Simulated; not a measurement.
# C2H6FNSi: molecular dynamics

The plan is to follow the molecule's vibrations and see whether its bonds hold. The start is relaxed first. Runs: 40 steps of 2 fs at constant energy, with velocities drawn for 1000 K; 150 steps of 1 fs at constant energy (fourth-order Milne integrator), with velocities drawn for 700 K. SMILES of the start: N=C(F)C[SiH3].

Program: an electronic-structure code. Level of theory: RKS r2SCAN-D4/STO-3G. These are calculated values, not measurements.

### Step 1. The structure to begin with

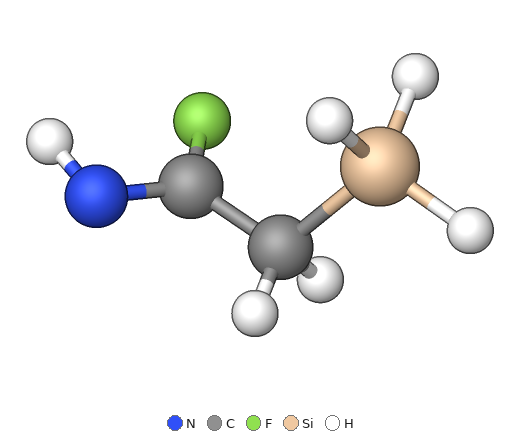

The starting structure, seen from a chosen angle (nitrogen blue, carbon grey, fluorine green, silicon light orange, hydrogen white).

As a file:

```xyz
11

N     1.2454    0.0206    1.8528
C     0.0657   -0.0131    1.2212
F    -1.0033    0.6299    1.7532
C    -0.0379   -0.7581   -0.0512
Si   -0.2146    0.3173   -1.5460
H     1.0425    0.6551    2.6777
H     0.7389   -1.4801   -0.1501
H    -0.9957   -1.3336    0.0469
H    -1.3548    1.2822   -1.3592
H     1.0286    1.1142   -1.6963
H    -0.4494   -0.4915   -2.7284
```

### Step 2. Relaxing the start

input.yaml

```yaml
crystal:
  periodic: [false, false, false]
  atoms:
    - { symbol: "N", position_ang: [1.2454, 0.0206, 1.8528] }
    - { symbol: C, position_ang: [0.0657, -0.0131, 1.2212] }
    - { symbol: F, position_ang: [-1.0033, 0.6299, 1.7532] }
    - { symbol: C, position_ang: [-0.0379, -0.7581, -0.0512] }
    - { symbol: Si, position_ang: [-0.2146, 0.3173, -1.546] }
    - { symbol: H, position_ang: [1.0425, 0.6551, 2.6777] }
    - { symbol: H, position_ang: [0.7389, -1.4801, -0.1501] }
    - { symbol: H, position_ang: [-0.9957, -1.3336, 0.0469] }
    - { symbol: H, position_ang: [-1.3548, 1.2822, -1.3592] }
    - { symbol: H, position_ang: [1.0286, 1.1142, -1.6963] }
    - { symbol: H, position_ang: [-0.4494, -0.4915, -2.7284] }
basis:
  gaussian: { orbitals: STO-3G }
hamiltonian:
  xc: r2scan
  dispersion: d4
relax:
  f_tol: 0.02
  max_steps: 40
```

Run with:

```
$ dft run input.yaml --threads 1 --pin off --max-ram 2048MiB --backend cpu --events-out ev --progress --plain --runs-dir out
```

The program printed, cut to the lines that bear on the results:

```text
Warning: RAYON_NUM_THREADS=1 ignored (pool sized by the plan → 1); use --threads N
[...]
Functional definition: r2SCAN
[...]
510 factors; integrals over basis functions are off by at most 1.0e-5 eV
[...]
mean field -14076.54529206 eV, -517.3034980579 hartree, gradient 1.8e-5 eV, S^2 0.000000; 0 other end points of the search recorded, 0 dependent functions left out
[...]
reference -14076.54529833 eV, -517.3034982884 hartree; 24, 24 occupied and 11, 11 virtual orbitals, 510 factors
relax step   1: F+E_penalty+E_count = -14076.59853210 eV  Δ(F+E_penalty+E_count) = +0.000e0 eV  max|allowed force component| = 3.512e0 eV/Å  Δτ_max = 0.0000 Å  (24 SCF iters, accepted)
[...]
relax step   7: F+E_penalty+E_count = -14076.92305821 eV  Δ(F+E_penalty+E_count) = -2.533e-4 eV  max|allowed force component| = 3.055e-2 eV/Å  Δτ_max = 0.0040 Å  (22 SCF iters, accepted)
[...]
relax step   8: F+E_penalty+E_count = -14076.92309639 eV  Δ(F+E_penalty+E_count) = -3.818e-5 eV  max|allowed force component| = 7.391e-3 eV/Å  Δτ_max = 0.0027 Å  (20 SCF iters, accepted)
510 factors; integrals over basis functions are off by at most 9.1e-6 eV
[...]
mean field -14076.87011097 eV, -517.3154349328 hartree, gradient 1.9e-5 eV, S^2 0.000000; 1 other end points of the search recorded, 0 dependent functions left out
[...]
reference -14076.87011729 eV, -517.3154351650 hartree; 24, 24 occupied and 11, 11 virtual orbitals, 510 factors
Total energy: -14076.92310271 eV, -517.3173823434 hartree
Atom 0 at     1.270082     0.046625     1.871353 Å, force    -0.006880    -0.000305    -0.001601 eV/Å
Atom 1 at     0.099286    -0.008625     1.262219 Å, force     0.003886    -0.001422    -0.007391 eV/Å
Atom 2 at    -1.033248     0.628195     1.721153 Å, force    -0.000241     0.001413    -0.000181 eV/Å
Atom 3 at    -0.104152    -0.783174    -0.050218 Å, force     0.001620     0.000341     0.004714 eV/Å
Atom 4 at    -0.220771     0.348590    -1.559400 Å, force    -0.000292     0.002288     0.001190 eV/Å
Atom 5 at     1.092226     0.666189     2.734007 Å, force     0.002315     0.000114     0.002577 eV/Å
Atom 6 at     0.745809    -1.470451    -0.158371 Å, force    -0.000156     0.000098     0.000075 eV/Å
Atom 7 at    -1.021950    -1.385574     0.032795 Å, force    -0.000346    -0.001994     0.000005 eV/Å
Atom 8 at    -1.325789     1.264521    -1.389656 Å, force     0.000674    -0.000542     0.000217 eV/Å
Atom 9 at     1.006897     1.095672    -1.705797 Å, force    -0.000220     0.000505    -0.000216 eV/Å
Atom 10 at    -0.442990    -0.459068    -2.737486 Å, force    -0.000361    -0.000496     0.000612 eV/Å
Dipole moment:    -0.310443     0.040152    -0.141438 e Å
```

Wall time 17 s (1 thread of Intel Xeon 6975P-C (Granite Rapids), shared host); peak memory 0.18 GiB.

Step by step:

```
step  energy from step 1 (eV)  largest force component (eV/Å)
   1                   0.0000                          3.5117
   2                  -0.2692                          0.9154
  3x                  -0.2640                          1.2020
   4                  -0.3181                          0.3119
   5                  -0.3234                          0.1917
   6                  -0.3243                          0.1033
   7                  -0.3245                          0.0305
   8                  -0.3246                          0.0074
```

Step 1 is the start. 1 step was tried and not accepted (marked x).

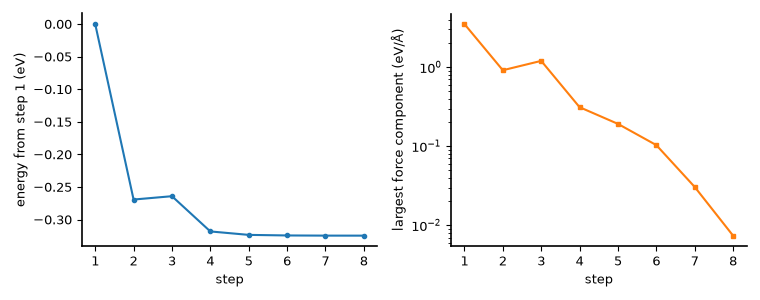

Energy and largest force along the relaxation.

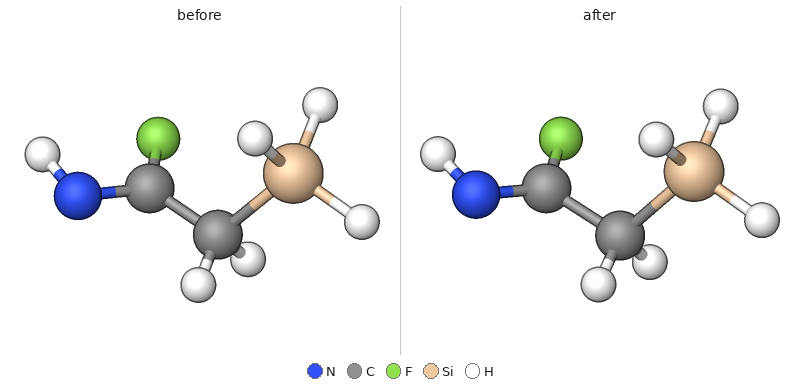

The structure before (left) and after (right), drawn at the same scale.

After: Bond lengths: N1–C2 1.321 Å, C2–F3 1.378 Å, C2–C4 1.537 Å, C4–Si5 1.890 Å, N1–H6 1.077 Å, C4–H7 1.098 Å, C4–H8 1.101 Å, Si5–H9 1.445 Å, Si5–H10 1.445 Å, Si5–H11 1.446 Å. Angles (14 of 16 angles, heavy atoms first): N1–C2–F3 123.7°, N1–C2–C4 122.1°, F3–C2–C4 114.1°, C2–C4–Si5 112.8°, C2–N1–H6 104.3°, C2–C4–H7 107.3°, C2–C4–H8 108.8°, Si5–C4–H7 110.1°, Si5–C4–H8 109.7°, C4–Si5–H9 109.4°, C4–Si5–H10 109.8°, C4–Si5–H11 109.0°, H7–C4–H8 108.1°, H9–Si5–H10 109.5°.

### Step 3. Run 1

40 steps of 2 fs at constant energy, with velocities drawn for 1000 K, from the relaxed start.

input.yaml

```yaml
crystal:
  periodic: [false, false, false]
  atoms:
    - { symbol: "N", position_ang: [1.270082, 0.046625, 1.871353] }
    - { symbol: C, position_ang: [0.099286, -0.008625, 1.262219] }
    - { symbol: F, position_ang: [-1.033248, 0.628195, 1.721153] }
    - { symbol: C, position_ang: [-0.104152, -0.783174, -0.050218] }
    - { symbol: Si, position_ang: [-0.220771, 0.34859, -1.5594] }
    - { symbol: H, position_ang: [1.092226, 0.666189, 2.734007] }
    - { symbol: H, position_ang: [0.745809, -1.470451, -0.158371] }
    - { symbol: H, position_ang: [-1.02195, -1.385574, 0.032795] }
    - { symbol: H, position_ang: [-1.325789, 1.264521, -1.389656] }
    - { symbol: H, position_ang: [1.006897, 1.095672, -1.705797] }
    - { symbol: H, position_ang: [-0.44299, -0.459068, -2.737486] }
basis:
  gaussian: { orbitals: STO-3G }
hamiltonian:
  xc: r2scan
  dispersion: d4
md:
  timestep: 2.0
  n_steps: 40
  ensemble: nve
  temperature: 1000.0
  initial_velocities: maxwell_boltzmann
  seed: 999499
```

Run with:

```
$ dft run input.yaml --threads 1 --pin off --max-ram 2048MiB --backend cpu --events-out ev --progress --plain --runs-dir out
```

The program printed, cut to the lines that bear on the results:

```text
Warning: RAYON_NUM_THREADS=1 ignored (pool sized by the plan → 1); use --threads N
[...]
[... 1 set-up line as earlier in the session ...]
[...]
512 factors; integrals over basis functions are off by at most 8.9e-6 eV
[...]
mean field -14076.87012617 eV, -517.3154354914 hartree, gradient 5.6e-5 eV, S^2 0.000000; 0 other end points of the search recorded, 0 dependent functions left out
[...]
reference -14076.87013249 eV, -517.3154357236 hartree; 24, 24 occupied and 11, 11 virtual orbitals, 512 factors
md step     0: t =     0.00 fs  T =  1000.0 K  F+E_penalty+E_count = -14076.92311159 eV  E_kin = 1.163340 eV  conserved = -14075.75977160 eV  (22 SCF iters)
[...]
md step    10: t =    20.00 fs  T =   389.8 K  F+E_penalty+E_count = -14076.01036269 eV  E_kin = 0.453518 eV  conserved = -14075.55684423 eV  (26 SCF iters, 5 dispersion substeps)
[...]
Atom 1 at     0.205428    -0.107070     1.267371 Å, force    -0.941449     1.539794    -0.130713 eV/Å
Atom 2 at    -0.857036     0.785651     1.423622 Å, force    -0.227776    -0.663044     0.031074 eV/Å
Atom 3 at     0.132384    -0.826684    -0.085118 Å, force    -3.851692     0.798671    -0.123570 eV/Å
Atom 4 at    -0.420473     0.376943    -1.505902 Å, force     1.927603    -0.444057     0.215744 eV/Å
Atom 5 at     0.665587     0.458836     3.033767 Å, force     1.203997    -0.506464    -1.839037 eV/Å
Atom 6 at     1.056400    -1.244187    -0.317982 Å, force     2.321512    -1.460467    -0.455556 eV/Å
Atom 7 at    -0.701998    -1.635969    -0.025487 Å, force     1.775850     1.220742     0.007574 eV/Å
Atom 8 at    -1.740553     0.832826    -1.170808 Å, force    -0.328446    -0.001237    -0.476825 eV/Å
Atom 9 at     0.515473     1.482707    -1.673816 Å, force    -0.371590     0.054323     0.659534 eV/Å
Atom 10 at    -0.123082    -0.294330    -2.769934 Å, force    -0.987971    -0.204512     0.286158 eV/Å
Dipole moment:    -0.388399     0.020846    -0.252217 e Å
```

Wall time 76 s (1 thread of Intel Xeon 6975P-C (Granite Rapids), shared host); peak memory 0.13 GiB.

### Step 4. What the atoms did

One step in 2; energies are changes from step 0:

```
time (fs)  T (K)  potential energy change (meV/atom)  total energy change (meV/atom)
      0.0   1000                                 0.0                            0.00
      4.0    667                                46.2                           10.98
      8.0    410                                81.9                           19.46
     12.0    415                                81.8                           19.90
     16.0    437                                80.5                           20.99
     20.0    390                                83.0                           18.45
     24.0    450                                65.6                            7.41
     28.0    667                                43.9                            8.71
     32.0    663                                49.9                           14.29
     36.0    523                                61.1                           10.59
     40.0    511                                66.4                           14.71
     44.0    609                                60.1                           18.77
     48.0    516                                63.4                           12.17
     52.0    481                                64.7                            9.82
     56.0    557                                59.5                           12.69
     60.0    472                                68.1                           12.28
     64.0    334                                86.1                           15.75
     68.0    325                                87.3                           15.89
     72.0    619                                46.6                            6.32
     76.0    679                                45.7                           11.75
     80.0    556                                61.4                           14.37
```

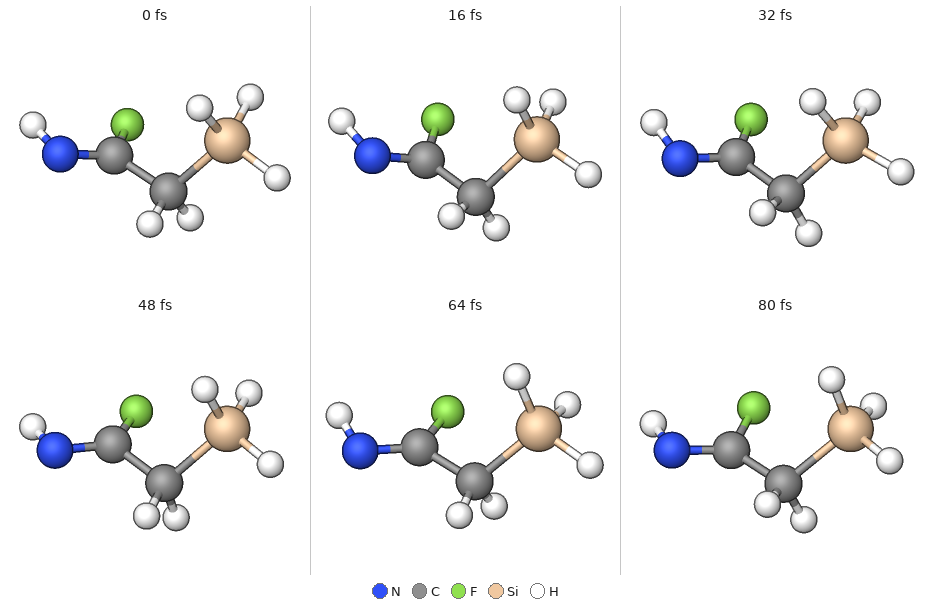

The system at six times, viewed from a chosen angle. Sticks join atoms within a bonding distance in each frame.

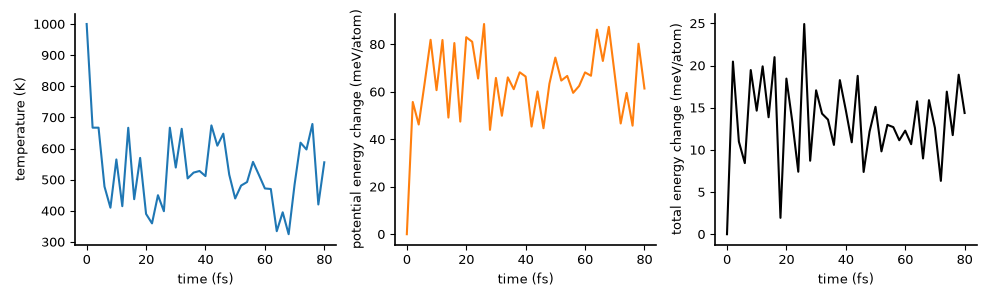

Time series of the run, each on its own scale.

### Step 5. Positions and forces

Positions (Å) and forces (eV/Å):

```xyz
11
time_fs=10.0 T=565 dE=0.6674
N     1.234    0.038    1.847    0.144   -2.240   -1.911
C     0.040   -0.072    1.283    1.236    0.200   -0.543
F    -1.013    0.711    1.706   -0.390   -0.733   -0.263
C    -0.010   -0.877   -0.042    0.603   -0.057   -1.087
Si   -0.227    0.370   -1.550   -0.707   -0.924    0.915
H     1.041    0.539    2.704   -0.253    2.144    2.614
H     0.990   -1.488   -0.082   -2.145    1.374   -0.018
H    -0.874   -1.592   -0.099    0.589    0.477    0.304
H    -1.405    1.173   -1.366   -0.115    0.224    0.592
H     0.867    1.314   -1.675    0.143   -0.466   -0.320
H    -0.692   -0.413   -2.679    0.894    0.002   -0.281
11
time_fs=20.0 T=390 dE=0.9127
N     1.208   -0.006    1.875    0.439   -3.367   -3.211
C     0.035   -0.100    1.269    0.663    1.278   -0.011
F    -1.006    0.755    1.675    0.374   -1.162   -0.855
C     0.029   -0.867   -0.093    1.581   -1.922    0.818
Si   -0.260    0.366   -1.513    0.958   -0.766   -0.494
H     1.111    0.723    2.534   -0.576    3.192    3.560
H     1.132   -1.337   -0.110   -2.972    1.046   -0.106
H    -0.728   -1.728   -0.054    0.956    1.234   -0.365
H    -1.378    1.108   -1.009   -0.436    0.331   -0.574
H     0.879    1.218   -1.829   -0.171    0.060    0.760
H    -0.336   -0.352   -2.787   -0.815    0.077    0.478
11
time_fs=30.0 T=539 dE=0.7240
N     1.207   -0.048    1.918   -0.137   -1.210   -1.828
C     0.061   -0.046    1.241    1.571   -0.903   -0.142
F    -0.988    0.748    1.604   -0.541    0.035   -0.292
C     0.042   -0.821   -0.096    1.859   -3.740   -0.306
Si   -0.282    0.347   -1.474   -0.092    1.093   -1.141
H     1.043    0.700    2.599   -0.203    1.579    2.230
H     1.184   -1.258   -0.259   -3.584    1.223    0.816
H    -0.675   -1.742   -0.170    1.255    1.817    0.650
H    -1.448    1.137   -1.135    0.040   -0.004   -0.138
H     0.892    1.213   -1.503   -0.373   -0.087   -0.313
H    -0.513   -0.327   -2.756    0.204    0.194    0.464
11
time_fs=40.0 T=511 dE=0.7303
N     1.213   -0.061    1.969    0.697   -0.556    0.918
C     0.148   -0.019    1.211   -0.897    0.570    1.084
F    -0.984    0.730    1.513    0.175   -0.340    0.010
C     0.044   -0.814   -0.073    1.180   -3.556    0.215
Si   -0.310    0.357   -1.457   -0.866    0.663   -1.040
H     0.987    0.421    2.914   -0.062    0.355   -0.736
H     1.153   -1.295   -0.200   -3.338    1.029    0.165
H    -0.768   -1.681    0.082    2.139    2.070   -0.490
H    -1.506    1.176   -1.353    0.081   -0.200    0.606
H     0.799    1.278   -1.393    0.153   -0.069   -0.619
H    -0.599   -0.364   -2.680    0.735    0.033   -0.114
11
time_fs=50.0 T=439 dE=0.8182
N     1.246   -0.104    2.053   -1.550    1.671    1.974
C     0.202    0.022    1.240    0.469   -1.450   -0.258
F    -0.976    0.701    1.425    0.079    0.593    0.875
C     0.049   -0.812   -0.035   -0.406   -2.911   -0.307
Si   -0.353    0.384   -1.469    0.536   -0.715    0.186
H     0.889    0.500    2.961    1.057   -0.945   -1.690
H     0.975   -1.493   -0.265   -1.731    1.660    0.669
H    -0.848   -1.584    0.235    2.186    2.115   -1.146
H    -1.583    1.094   -1.141    0.177   -0.226   -0.509
H     0.739    1.278   -1.720    0.163    0.581    0.655
H    -0.224   -0.368   -2.678   -0.980   -0.371   -0.450
11
time_fs=60.0 T=472 dE=0.7496
N     1.230   -0.118    2.150    0.327    2.254    1.222
C     0.257   -0.022    1.265   -2.293    0.464    0.327
F    -0.954    0.695    1.377    1.133    0.501    0.904
C     0.054   -0.784   -0.034   -1.402   -1.995   -1.012
Si   -0.367    0.387   -1.489   -0.304   -0.103    0.613
H     1.099    0.736    2.936   -0.290   -2.377   -2.005
H     0.919   -1.464   -0.232   -0.737    0.239    0.002
H    -0.981   -1.392    0.015    2.903    0.991    0.353
H    -1.694    0.917   -1.216    0.292    0.047   -0.049
H     0.578    1.469   -1.606    0.109    0.016   -0.156
H    -0.492   -0.402   -2.686    0.262   -0.038   -0.200
11
time_fs=70.0 T=484 dE=0.7386
N     1.212   -0.107    2.183   -0.948    2.053    1.361
C     0.212   -0.067    1.307    0.725   -0.110   -1.392
F    -0.892    0.719    1.376   -0.809    1.086    1.013
C     0.085   -0.773   -0.087   -3.026   -1.613    1.849
Si   -0.380    0.381   -1.501   -1.153    0.174    0.172
H     0.905    0.721    2.961    0.586   -2.326   -1.879
H     0.877   -1.451   -0.283    1.631   -0.713   -0.308
H    -0.840   -1.495    0.095    1.838    1.573   -0.722
H    -1.732    0.848   -1.286    0.025    0.064    0.326
H     0.423    1.583   -1.532    0.343   -0.299   -0.345
H    -0.577   -0.385   -2.717    0.788    0.113   -0.077
11
time_fs=80.0 T=556 dE=0.6750
N     1.165   -0.094    2.171   -0.520   -0.334    1.826
C     0.205   -0.107    1.267   -0.941    1.540   -0.131
F    -0.857    0.786    1.424   -0.228   -0.663    0.031
C     0.132   -0.827   -0.085   -3.852    0.799   -0.124
Si   -0.420    0.377   -1.506    1.928   -0.444    0.216
H     0.666    0.459    3.034    1.204   -0.506   -1.839
H     1.056   -1.244   -0.318    2.321   -1.460   -0.456
H    -0.702   -1.636   -0.025    1.776    1.221    0.008
H    -1.741    0.833   -1.171   -0.328   -0.001   -0.477
H     0.515    1.483   -1.674   -0.372    0.054    0.659
H    -0.123   -0.294   -2.770   -0.988   -0.204    0.286
```

On run 1: The temperature starts at 1000 K and averages 514 K in the second half, where it ranges from 325 to 679 K; a mean near half the start is what vibrations about a minimum give, since they share energy equally between motion and strain. The total energy strays from its start by at most 24.92 meV/atom, 45 % of the mean kinetic energy, which is poor: the step of 2 fs is too long for the fastest motion. The bonding pattern survives the run.

### Step 6. Run 2

150 steps of 1 fs at constant energy (fourth-order milne integrator), with velocities drawn for 700 K, from the relaxed start.

Edit input.yaml of step 3 so:

```diff
@@ -20,7 +20,7 @@
 md:
-  timestep: 2.0
-  n_steps: 40
-  ensemble: nve
-  temperature: 1000.0
+  timestep: 1.0
+  n_steps: 150
+  ensemble: nve_milne
+  temperature: 700.0
   initial_velocities: maxwell_boltzmann
-  seed: 999499
+  seed: 104580
```

Run with:

```
$ dft run input.yaml --threads 1 --pin off --max-ram 2048MiB --backend cpu --events-out ev --progress --plain --runs-dir out
```

The program printed, cut to the lines that bear on the results:

```text
Warning: RAYON_NUM_THREADS=1 ignored (pool sized by the plan → 1); use --threads N
[...]
[... 1 set-up line as earlier in the session ...]
[...]
512 factors; integrals over basis functions are off by at most 8.9e-6 eV
[...]
mean field -14076.87012617 eV, -517.3154354914 hartree, gradient 5.6e-5 eV, S^2 0.000000; 0 other end points of the search recorded, 0 dependent functions left out
[...]
reference -14076.87013249 eV, -517.3154357236 hartree; 24, 24 occupied and 11, 11 virtual orbitals, 512 factors
md step     0: t =     0.00 fs  T =   700.0 K  F+E_penalty+E_count = -14076.92311159 eV  E_kin = 0.814338 eV  conserved = -14076.10877360 eV  (22 SCF iters)
[...]
md step    18: t =    18.00 fs  T =   385.0 K  F+E_penalty+E_count = -14076.55697058 eV  E_kin = 0.447877 eV  conserved = -14076.10909321 eV  (27 SCF iters, 3 dispersion substeps)
[...]
md step    36: t =    36.00 fs  T =   322.3 K  F+E_penalty+E_count = -14076.48318782 eV  E_kin = 0.374895 eV  conserved = -14076.10829298 eV  (27 SCF iters, 3 dispersion substeps)
[...]
md step    54: t =    54.00 fs  T =   361.8 K  F+E_penalty+E_count = -14076.52871221 eV  E_kin = 0.420922 eV  conserved = -14076.10779064 eV  (28 SCF iters, 3 dispersion substeps)
[...]
md step    72: t =    72.00 fs  T =   309.5 K  F+E_penalty+E_count = -14076.46923286 eV  E_kin = 0.360020 eV  conserved = -14076.10921336 eV  (28 SCF iters, 3 dispersion substeps)
md step    73: t =    73.00 fs  T =   408.3 K  F+E_penalty+E_count = -14076.58281597 eV  E_kin = 0.474993 eV  conserved = -14076.10782338 eV  (28 SCF iters, 3 dispersion substeps)
md step    74: t =    74.00 fs  T =   483.0 K  F+E_penalty+E_count = -14076.66599483 eV  E_kin = 0.561951 eV  conserved = -14076.10404356 eV  (28 SCF iters, 3 dispersion substeps)
```

### Step 7. The log goes on: dynamics from the start

Output, continued, cut to the lines that bear on the results:

```text
md step    75: t =    75.00 fs  T =   455.8 K  F+E_penalty+E_count = -14076.64220985 eV  E_kin = 0.530238 eV  conserved = -14076.11197165 eV  (28 SCF iters, 3 dispersion substeps)
[...]
md step    94: t =    94.00 fs  T =   377.6 K  F+E_penalty+E_count = -14076.54228672 eV  E_kin = 0.439264 eV  conserved = -14076.10302225 eV  (27 SCF iters, 3 dispersion substeps)
[...]
md step   113: t =   113.00 fs  T =   374.8 K  F+E_penalty+E_count = -14076.54446285 eV  E_kin = 0.436076 eV  conserved = -14076.10838716 eV  (28 SCF iters, 3 dispersion substeps)
[...]
md step   132: t =   132.00 fs  T =   345.4 K  F+E_penalty+E_count = -14076.50656378 eV  E_kin = 0.401853 eV  conserved = -14076.10471032 eV  (28 SCF iters, 3 dispersion substeps)
[...]
Atom 1 at    -0.021270    -0.041612     1.229765 Å, force     0.822490     0.821880     0.518608 eV/Å
Atom 2 at    -1.080901     0.403850     1.964173 Å, force    -0.993407    -0.150717     0.140087 eV/Å
Atom 3 at    -0.324873    -0.845158    -0.055018 Å, force    -0.536563     0.650401     0.140848 eV/Å
Atom 4 at    -0.024273     0.350949    -1.497268 Å, force     1.243145    -0.968129    -1.049599 eV/Å
Atom 5 at     1.193714     1.180633     2.308603 Å, force    -0.662070    -2.070457    -1.555808 eV/Å
Atom 6 at     0.371759    -1.677667    -0.172929 Å, force     0.135548    -0.214009     0.246201 eV/Å
Atom 7 at    -1.358996    -1.232094    -0.052045 Å, force     0.243222     0.024824     0.180847 eV/Å
Atom 8 at     0.746961     1.495205    -1.003159 Å, force    -0.298306    -0.384022    -0.361004 eV/Å
Atom 9 at     0.781935    -0.494004    -2.458039 Å, force    -0.774241     1.159083     0.677273 eV/Å
Atom 10 at    -1.246063     0.793672    -2.134610 Å, force    -0.024307    -0.020574     0.075010 eV/Å
Dipole moment:    -0.330127     0.016251    -0.091364 e Å
```

Wall time 4.3 min (1 thread of Intel Xeon 6975P-C (Granite Rapids), shared host); peak memory 0.12 GiB.

(Continued in part 2 of 2.)
